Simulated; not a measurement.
## Run report: C2HFZn, molecular dynamics (part 2 of 2)

The same run, continued: C2HFZn; RKS BLYP/6-31G*. The geometry comes from this level: PBE0-D4/def2-TZVP.

Geometry of the input (Å):
```
C  1.0010  0.8726  0.8886
C  0.2443  0.2130  0.2168
Zn -0.9121  -0.7950  -0.8097
F  -2.0024  -1.7455  -1.7774
H  1.6691  1.4549  1.4817
```

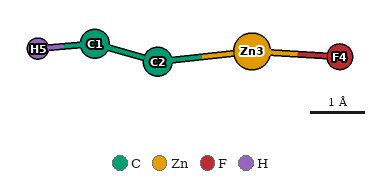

Fig. 1: The geometry at step 19 of the log (ball-and-stick view, seen at a tilt; atoms are numbered from 1 in the order of the input).

### Trajectory as extended XYZ, continued
```
5
Properties=species:S:1:pos:R:3:forces:R:3 step=7 time_fs=7.0 energy=-53218.08974 temperature=453.3
C     1.0297    0.8410    0.9316   -2.8317  -1.6905  -2.6127
C     0.2149    0.2596    0.1449    2.4373   1.6979   2.3378
Zn   -0.9097   -0.8044   -0.8046   -0.2051  -0.2926  -0.2332
F    -2.0036   -1.7302   -1.7765    0.1806   0.1579   0.1783
H     1.5492    1.5939    1.4763    0.4189   0.1273   0.3297
5
Properties=species:S:1:pos:R:3:forces:R:3 step=8 time_fs=8.0 energy=-53218.10287 temperature=486.7
C     1.0279    0.8335    0.9325   -2.6221  -1.5068  -2.4434
C     0.2171    0.2710    0.1406    1.9728   1.2316   1.9286
Zn   -0.9096   -0.8059   -0.8040   -0.0954  -0.1743  -0.1514
F    -2.0033   -1.7276   -1.7759    0.1414   0.1184   0.1468
H     1.5264    1.5967    1.4675    0.6033   0.3311   0.5193
5
Properties=species:S:1:pos:R:3:forces:R:3 step=9 time_fs=9.0 energy=-53218.12699 temperature=544.8
C     1.0241    0.8248    0.9314   -1.8945  -0.8008  -1.7423
C     0.2208    0.2835    0.1379    1.1851   0.5382   1.1992
Zn   -0.9094   -0.8075   -0.8034    0.0409  -0.0211  -0.0490
F    -2.0029   -1.7249   -1.7753    0.0991   0.0752   0.1126
H     1.5094    1.6027    1.4638    0.5695   0.2085   0.4796
5
Properties=species:S:1:pos:R:3:forces:R:3 step=10 time_fs=10.0 energy=-53218.13805 temperature=569.8
C     1.0187    0.8154    0.9289   -0.7672   0.2968  -0.6113
C     0.2256    0.2964    0.1362    0.1381  -0.3128   0.2010
Zn   -0.9092   -0.8090   -0.8029    0.1889   0.1511   0.0613
F    -2.0025   -1.7222   -1.7746    0.0546   0.0293   0.0764
H     1.4979    1.6107    1.4646    0.3856  -0.1644   0.2727
5
Properties=species:S:1:pos:R:3:forces:R:3 step=11 time_fs=11.0 energy=-53218.11533 temperature=512.9
C     1.0126    0.8062    0.9260    0.5016   1.4768   0.6896
C     0.2304    0.3091    0.1346   -1.0242  -1.2033  -0.9330
Zn   -0.9090   -0.8106   -0.8023    0.3321   0.3238   0.1659
F    -2.0020   -1.7194   -1.7738    0.0091  -0.0179   0.0394
H     1.4900    1.6170    1.4680    0.1815  -0.5794   0.0381
5
Properties=species:S:1:pos:R:3:forces:R:3 step=12 time_fs=12.0 energy=-53218.06765 temperature=395.7
C     1.0070    0.7983    0.9236    1.5972   2.4102   1.8310
C     0.2344    0.3207    0.1322   -2.0755  -1.9742  -1.9804
Zn   -0.9087   -0.8121   -0.8017    0.4552   0.4787   0.2526
F    -2.0015   -1.7167   -1.7730   -0.0361  -0.0647   0.0029
H     1.4839    1.6179    1.4719    0.0592  -0.8501  -0.1061
5
Properties=species:S:1:pos:R:3:forces:R:3 step=13 time_fs=13.0 energy=-53218.02751 temperature=296.8
C     1.0027    0.7923    0.9226    2.2232   2.8501   2.4932
C     0.2368    0.3308    0.1283   -2.7584  -2.4642  -2.6758
Zn   -0.9084   -0.8135   -0.8011    0.5464   0.6011   0.3126
F    -2.0011   -1.7140   -1.7723   -0.0795  -0.1096  -0.0320
H     1.4783    1.6106    1.4746    0.0684  -0.8773  -0.0981
5
Properties=species:S:1:pos:R:3:forces:R:3 step=14 time_fs=14.0 energy=-53218.02040 temperature=277.9
C     1.0001    0.7885    0.9237    2.1918   2.6826   2.4622
C     0.2369    0.3390    0.1222   -2.8894  -2.5727  -2.8168
Zn   -0.9080   -0.8148   -0.8004    0.5989   0.6815   0.3413
F    -2.0007   -1.7114   -1.7715   -0.1200  -0.1515  -0.0641
H     1.4734    1.5949    1.4765    0.2187  -0.6398   0.0774
5
Properties=species:S:1:pos:R:3:forces:R:3 step=15 time_fs=15.0 energy=-53218.04230 temperature=330.5
C     0.9993    0.7869    0.9267    1.5210   1.9767   1.7387
C     0.2347    0.3450    0.1139   -2.4551  -2.3076  -2.3712
Zn   -0.9075   -0.8160   -0.7997    0.6114   0.7173   0.3386
F    -2.0003   -1.7088   -1.7708   -0.1567  -0.1897  -0.0927
H     1.4706    1.5731    1.4791    0.4795  -0.1966   0.3866
5
Properties=species:S:1:pos:R:3:forces:R:3 step=16 time_fs=16.0 energy=-53218.07033 temperature=401.1
C     0.9997    0.7869    0.9312    0.4637   1.0102   0.5847
C     0.2305    0.3492    0.1036   -1.6177  -1.7776  -1.4927
Zn   -0.9070   -0.8172   -0.7989    0.5877   0.7121   0.3084
F    -2.0000   -1.7063   -1.7701   -0.1889  -0.2236  -0.1173
H     1.4723    1.5494    1.4854    0.7552   0.2789   0.7168
5
Properties=species:S:1:pos:R:3:forces:R:3 step=17 time_fs=17.0 energy=-53218.09236 temperature=459.0
C     1.0005    0.7878    0.9361   -0.5873   0.1858  -0.5705
C     0.2251    0.3520    0.0922   -0.6186  -1.1334  -0.4289
Zn   -0.9063   -0.8182   -0.7981    0.5357   0.6750   0.2576
F    -1.9999   -1.7040   -1.7695   -0.2163  -0.2533  -0.1375
H     1.4813    1.5283    1.4985    0.8865   0.5258   0.8792
5
Properties=species:S:1:pos:R:3:forces:R:3 step=18 time_fs=18.0 energy=-53218.10960 temperature=502.7
C     1.0009    0.7887    0.9406   -1.3070  -0.2105  -1.3645
C     0.2191    0.3539    0.0804    0.3338  -0.5045   0.5982
Zn   -0.9055   -0.8191   -0.7973    0.4656   0.6176   0.1945
F    -1.9998   -1.7018   -1.7689   -0.2386  -0.2786  -0.1533
H     1.4988    1.5123    1.5201    0.7462   0.3761   0.7251
5
Properties=species:S:1:pos:R:3:forces:R:3 step=19 time_fs=19.0 energy=-53218.11479 temperature=514.8
C     1.0002    0.7895    0.9439   -1.6125  -0.2074  -1.7079
C     0.2134    0.3554    0.0690    1.1179   0.0294   1.4546
Zn   -0.9047   -0.8199   -0.7964    0.3881   0.5529   0.1275
F    -1.9999   -1.6997   -1.7685   -0.2556  -0.2997  -0.1646
H     1.5235    1.4998    1.5487    0.3621  -0.0752   0.2905
5
Properties=species:S:1:pos:R:3:forces:R:3 step=20 time_fs=20.0 energy=-53218.09818 temperature=474.2
C     0.9981    0.7902    0.9459   -1.6246  -0.0370  -1.7404
C     0.2086    0.3569    0.0589    1.6863   0.4321   2.0852
Zn   -0.9039   -0.8207   -0.7955    0.3137   0.4930   0.0641
F    -2.0000   -1.6977   -1.7681   -0.2669  -0.3162  -0.1712
H     1.5516    1.4867    1.5800   -0.1085  -0.5720  -0.2377
5
Properties=species:S:1:pos:R:3:forces:R:3 step=21 time_fs=21.0 energy=-53218.06926 temperature=404.2
C     0.9948    0.7908    0.9465   -1.4990   0.1050  -1.6359
C     0.2051    0.3587    0.0504    2.0313   0.6918   2.4787
Zn   -0.9029   -0.8214   -0.7945    0.2509   0.4487   0.0104
F    -2.0004   -1.6960   -1.7678   -0.2724  -0.3281  -0.1729
H     1.5787    1.4680    1.6091   -0.5108  -0.9173  -0.6803
5
Properties=species:S:1:pos:R:3:forces:R:3 step=22 time_fs=22.0 energy=-53218.05226 temperature=363.8
C     0.9903    0.7914    0.9458   -1.3332   0.1421  -1.4977
C     0.2033    0.3611    0.0439    2.1577   0.8073   2.6384
Zn   -0.9020   -0.8220   -0.7936    0.2061   0.4276  -0.0297
F    -2.0008   -1.6944   -1.7676   -0.2720  -0.3354  -0.1698
H     1.6009    1.4405    1.6317   -0.7586  -1.0416  -0.9412
5
Properties=species:S:1:pos:R:3:forces:R:3 step=23 time_fs=23.0 energy=-53218.06488 temperature=396.4
C     0.9847    0.7922    0.9439   -1.1726   0.0721  -1.3679
C     0.2032    0.3641    0.0395    2.0710   0.7817   2.5675
Zn   -0.9010   -0.8225   -0.7927    0.1824   0.4336  -0.0545
F    -2.0014   -1.6929   -1.7674   -0.2657  -0.3380  -0.1618
H     1.6159    1.4031    1.6453   -0.8150  -0.9495  -0.9832
5
Properties=species:S:1:pos:R:3:forces:R:3 step=24 time_fs=24.0 energy=-53218.10433 temperature=495.1
C     0.9781    0.7931    0.9409   -1.0367  -0.0779  -1.2579
C     0.2048    0.3678    0.0371    1.7743   0.6205   2.2648
Zn   -0.9000   -0.8230   -0.7918    0.1792   0.4657  -0.0647
F    -2.0022   -1.6916   -1.7674   -0.2537  -0.3359  -0.1492
H     1.6231    1.3565    1.6494   -0.6630  -0.6725  -0.7930
5
Properties=species:S:1:pos:R:3:forces:R:3 step=25 time_fs=25.0 energy=-53218.14792 temperature=603.8
C     0.9707    0.7939    0.9369   -0.9169  -0.2555  -1.1461
C     0.2078    0.3720    0.0366    1.2706   0.3318   1.7265
Zn   -0.8989   -0.8234   -0.7909    0.1922   0.5187  -0.0635
F    -2.0030   -1.6905   -1.7674   -0.2362  -0.3291  -0.1321
H     1.6240    1.3035    1.6460   -0.3097  -0.2659  -0.3848
5
Properties=species:S:1:pos:R:3:forces:R:3 step=26 time_fs=26.0 energy=-53218.16855 temperature=656.5
C     0.9626    0.7945    0.9319   -0.7372  -0.3623  -0.9378
C     0.2118    0.3765    0.0375    0.5695  -0.0714   0.9541
Zn   -0.8979   -0.8238   -0.7900    0.2142   0.5836  -0.0560
F    -2.0040   -1.6896   -1.7675   -0.2135  -0.3178  -0.1109
H     1.6218    1.2479    1.6389    0.1670   0.1679   0.1506
5
Properties=species:S:1:pos:R:3:forces:R:3 step=27 time_fs=27.0 energy=-53218.15697 temperature=630.2
C     0.9539    0.7948    0.9262   -0.3281  -0.2657  -0.4436
C     0.2163    0.3809    0.0391   -0.2969  -0.5649  -0.0260
Zn   -0.8967   -0.8240   -0.7891    0.2355   0.6487  -0.0489
F    -2.0051   -1.6888   -1.7677   -0.1860  -0.3021  -0.0858
H     1.6213    1.1938    1.6333    0.5754   0.4840   0.6044
5
Properties=species:S:1:pos:R:3:forces:R:3 step=28 time_fs=28.0 energy=-53218.12579 temperature=552.8
C     0.9449    0.7949    0.9201    0.4679   0.0989   0.4968
C     0.2206    0.3848    0.0407   -1.2456  -1.0997  -1.1262
Zn   -0.8956   -0.8242   -0.7883    0.2456   0.7017  -0.0501
F    -2.0063   -1.6882   -1.7679   -0.1541  -0.2826  -0.0574
H     1.6263    1.1444    1.6334    0.6862   0.5818   0.7369
5
Properties=species:S:1:pos:R:3:forces:R:3 step=29 time_fs=29.0 energy=-53218.08754 temperature=455.5
C     0.9362    0.7951    0.9144    1.5656   0.6143   1.7651
C     0.2238    0.3879    0.0414   -2.1157  -1.5855  -2.1613
Zn   -0.8944   -0.8242   -0.7874    0.2336   0.7299  -0.0676
F    -2.0076   -1.6877   -1.7681   -0.1183  -0.2599  -0.0258
H     1.6379    1.1004    1.6406    0.4349   0.5011   0.4895
5
Properties=species:S:1:pos:R:3:forces:R:3 step=30 time_fs=30.0 energy=-53218.04837 temperature=357.5
C     0.9289    0.7957    0.9102    2.5826   1.0299   2.9164
C     0.2254    0.3897    0.0404   -2.6849  -1.8936  -2.8631
Zn   -0.8932   -0.8242   -0.7865    0.1901   0.7225  -0.1080
F    -2.0089   -1.6874   -1.7683   -0.0794  -0.2347   0.0085
H     1.6536    1.0612    1.6525   -0.0084   0.3758   0.0461
```

### Results in brief

- outcome: finished
- mean temperature over the second half: 475 K
- trajectory: 30 steps, 30 fs
- ensemble: nvt_nose_hoover
- temperature in the input: 700 K
- time step: 1 fs
- potential energy (last step): −53218.0487 eV
- SCF solution under orbital rotations (last step): stable
- largest force (length of the vector) (last step): 4.358 eV/Å
- dipole moment (last step): 2.08 D
- wall time: 39 s (CPU time 75 s)
- peak memory: 0.14 GiB

### Remarks

So short a trajectory is not equilibrated. The mean temperature stays far from the 700 K of the thermostat over the second half: the run isn't equilibrated.

Hardware: 2 threads of Arm Neoverse V1. The host was shared with other jobs. The program was a development build.
